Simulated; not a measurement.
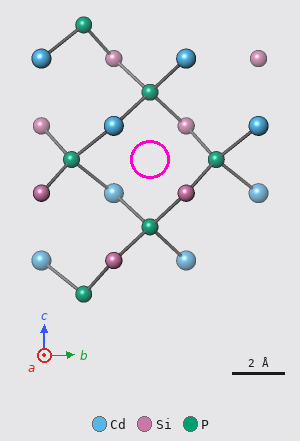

Perfect CdSiP2. A ball-and-stick model of the atoms within 6.0 Å of one point, in a slice 3.4 Å thick across the line of sight, seen along the a axis.

The calculation used DFT, PBEsol, PAW, plane waves. Settings: plane-wave cutoff 420 eV; k-point mesh 1 × 1 × 1; mesh shifted by (0.25, 0.25, 0.25); collinear spin. Fermi-Dirac smearing of 0.01 eV. A uniform background neutralises the charged cell. The axes drawn are those of the host's conventional cell.

An extra fluorine atom is put between the host's atoms (an interstitial) at the ringed place, in charge state +1. The supercell has 64 sites, and the atoms are relaxed at the host's cell.

### How do the neighbours respond?

The F atom starts with 2 Si at 2.39 Å, 2 Cd at 2.39 Å, 5 P at 2.58 to 2.83 Å around its place and ends with 1 Si at 1.75 Å. Of the host's atoms, a silicon atom moves furthest from its site, by 0.46 Å. The F atom itself moves 0.25 Å from where it was put. The cell ends without a net magnetic moment.

The relaxed defect, seen from the same direction:

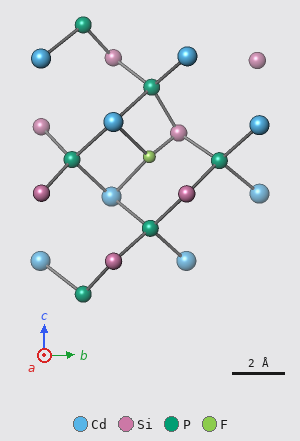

Limits of the set-up: the cell is charged, on a uniform background, and energies carry no finite-size correction.

The PBEsol relaxation behind this (65 atoms in its input) needed 15 s of wall time on one NVIDIA GB200 GPU, with 8 threads of Arm Neoverse V2. The command was `dft run in.yaml --threads 8 --pin off --max-ram 118750MiB --runs-dir r --events-out ev --progress --plain --backend cuda --devices 0, --max-vram 170GiB`. The machine was shared, and the program was a development build.
